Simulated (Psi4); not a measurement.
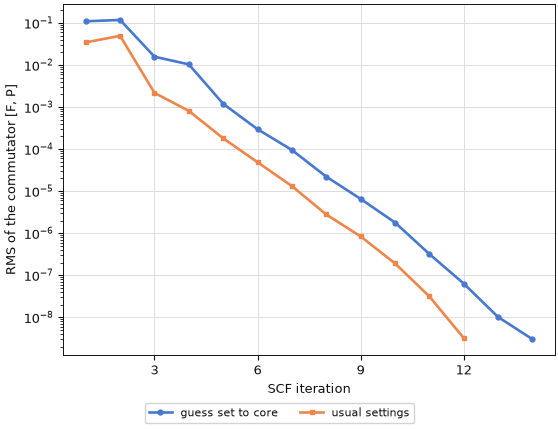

Two SCF runs that differ in one setting.
System: GaH2I (SMILES [H][Ga]([H])[I]).
Method: RHF CCSD(T), def2-SVP in Psi4.

How did each SCF end?

“usual settings” converged in 12 iterations. “guess set to core” converged in 14 iterations. A core-Hamiltonian guess ignores the electrons' repulsion and starts much further from the solution. Both end at the same energy within 1 meV.
